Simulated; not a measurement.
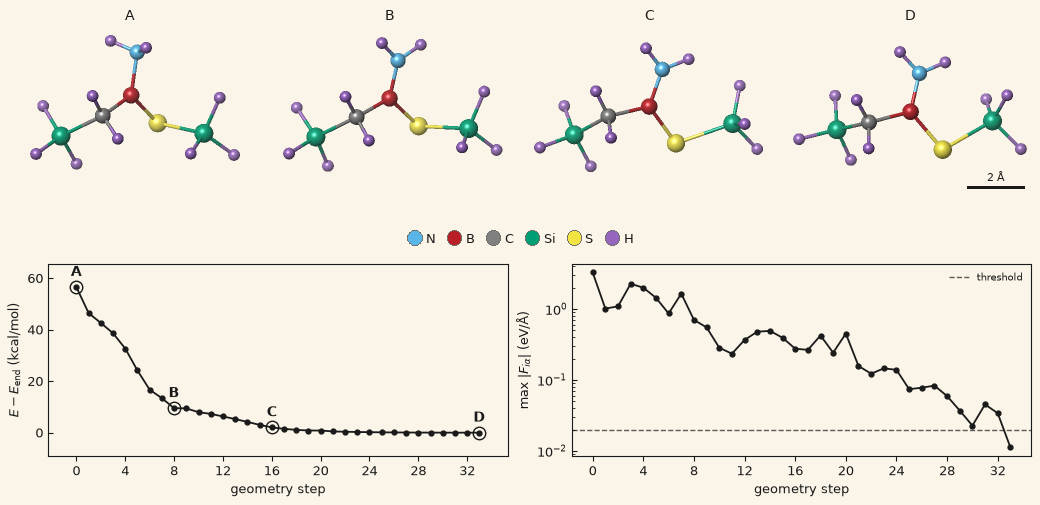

Frames of a relaxation of CH10BNSSi2, marked on the history of the run. Style: ball-and-stick. Shown face on.

The run prepares the start of a later molecular dynamics calculation, from a guessed geometry.

Method: RKS BLYP-D4/STO-3G.

Input file:
```yaml
crystal:
  periodic: [false, false, false]
  atoms:
    - { symbol: "N", position_ang: [-0.4341, -2.1482, -0.1661] }
    - { symbol: B, position_ang: [-0.3493, -0.5903, -0.1832] }
    - { symbol: C, position_ang: [1.0442, 0.0912, -0.4373] }
    - { symbol: Si, position_ang: [1.1449, 1.077, -2.0207] }
    - { symbol: S, position_ang: [-1.8647, 0.4723, 0.123] }
    - { symbol: Si, position_ang: [-1.5511, 0.4768, 2.2638] }
    - { symbol: H, position_ang: [0.191, -2.4684, 0.5595] }
    - { symbol: H, position_ang: [-0.0957, -2.4308, -1.1072] }
    - { symbol: H, position_ang: [1.8627, -0.6778, -0.4487] }
    - { symbol: H, position_ang: [1.3179, 0.7661, 0.4472] }
    - { symbol: H, position_ang: [0.0573, 2.1386, -1.9151] }
    - { symbol: H, position_ang: [2.4189, 1.6662, -2.2128] }
    - { symbol: H, position_ang: [0.6986, 0.199, -3.1549] }
    - { symbol: H, position_ang: [-2.652, 1.2284, 2.9415] }
    - { symbol: H, position_ang: [-0.2578, 1.0692, 2.5831] }
    - { symbol: H, position_ang: [-1.5536, -0.8919, 2.7721] }
basis:
  gaussian: { orbitals: STO-3G }
hamiltonian:
  xc: blyp
  dispersion: d4
relax:
  f_tol: 0.02
  max_steps: 40
scf:
  lower_state_search: "off"
```

Run as
```bash
dft run input.yaml --threads 1 --pin off --max-ram 2048MiB --backend cpu --events-out ev --progress --plain --runs-dir out
```

**What happens along the run?**

Over 33 geometry steps the energy falls by 56.6 kcal/mol. The largest force component goes from 3.3 to 0.011 eV/Å. The largest move after the best rigid fit is that of H15, 2.48 Å. Largest moves by element: H 2.48 Å, S 2.02 Å, B 1.00 Å, N 0.90 Å, C 0.63 Å, Si 0.59 Å. Some distances before and after: N1–B2 1.560 → 1.416 Å, B2–S5 1.876 → 1.802 Å, Si4–H11 1.523 → 1.455 Å, Si4–H13 1.502 → 1.456 Å. Among the angles between lasting bonds that change: B2–N1–H7 106.9° → 126.3°, B2–N1–H8 104.1° → 122.3°, B2–S5–Si6 92.6° → 102.7°. Among other motions, groups turn about B2–S5 by about 90°, B2–C3 by about 25°. The run took 3.8 min on 1 thread of Arm Neoverse N1, on a shared host, peak memory 0.17 GiB. From step 0 to 8: H7 moves most (1.26 Å), energy −47.0 kcal/mol. From step 8 to 16: H15 moves most (1.16 Å), energy −7.45 kcal/mol. From step 16 to 33: H15 moves most (1.04 Å), energy −2.07 kcal/mol.

| step | E − E(0), kcal/mol | largest force component, eV/Å |
| --- | --- | --- |
| 0 | 0.00 | 3.2802 |
| 1 | -10.10 | 1.0165 |
| 2 | -13.94 | 1.0924 |
| 3 | -17.93 | 2.2726 |
| 4 | -23.88 | 2.0046 |
| 5 | -32.40 | 1.4430 |
| 6 | -39.87 | 0.8669 |
| 7 | -43.16 | 1.6501 |
| 8 | -47.04 | 0.7043 |
| 9 | -47.13 | 0.5518 |
| 10 | -48.61 | 0.2859 |
| 11 | -49.27 | 0.2348 |
| 12 | -50.26 | 0.3671 |
| 14 | -52.38 | 0.4935 |
| 15 | -53.53 | 0.3949 |
| 16 | -54.50 | 0.2766 |
| 17 | -55.08 | 0.2661 |
| 18 | -55.47 | 0.4236 |
| 20 | -55.73 | 0.4514 |
| 21 | -56.08 | 0.1579 |
| 22 | -56.20 | 0.1228 |
| 23 | -56.30 | 0.1460 |
| 25 | -56.43 | 0.0744 |
| 26 | -56.47 | 0.0779 |
| 27 | -56.50 | 0.0834 |
| 28 | -56.52 | 0.0594 |
| 29 | -56.53 | 0.0371 |
| 31 | -56.56 | 0.0453 |
| 32 | -56.56 | 0.0341 |
| 33 | -56.56 | 0.0113 |

Limits of the set-up: STO-3G is a minimal basis, so the numbers are rough.
